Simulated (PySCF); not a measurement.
# Br2La (La(Br)2+): the cost of one run

Method: PBE0, La def2-SVP with ECP46, Br def2-SVP; scalar-relativistic core potentials, no spin–orbit coupling; program: PySCF 2.14.0.

1 further run of the same task is left out (for a known fault of the program).

**1. Starting geometry**

3 atoms, charge 1, spin multiplicity 1.

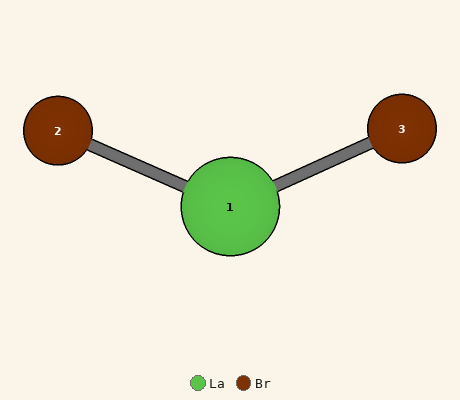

Start geometry, drawn with lanthanum green, bromine brown; atoms are numbered from 1 in the order of the file.

Geometry (Å):

```xyz
3

La    0.0000    0.0000    0.0000
Br    2.6145    0.0000    1.1701
Br   -2.6145    0.0000    1.1701
```

Formal oxidation states: La +3.

**2. SCF at the start, singlet**

run.py (the lines that set the calculation) reads:

```python
mol = gto.M(atom='''
La     0.00000     0.00000     0.00000
Br     2.61450     0.00000     1.17010
Br    -2.61450     0.00000     1.17010''',
    basis={'La': 'def2-SVP', 'Br': 'def2-SVP'},
    ecp={'La': 'def2-SVP'},
    charge=1, spin=0)
mf = dft.RKS(mol, xc='PBE0')
mf.grids.atom_grid = (50, 194)  # f atoms: unpruned, at least (60, 302)
mf = mf.density_fit()  # fitting sets: La def2-universal-JKFIT, Br def2-universal-JKFIT
mf.conv_tol = 1e-08; mf.max_cycle = 55
mf.kernel(dm0)  # dm0: free metal ions and neutral atoms
```

Run with:

```console
OMP_NUM_THREADS=2 python run.py
```

What time and memory should one allow on 2 threads of Intel Xeon at 2.50GHz (Skylake/Cascade Lake), shared host?

About 18 s, with a peak of 0.38 GiB.
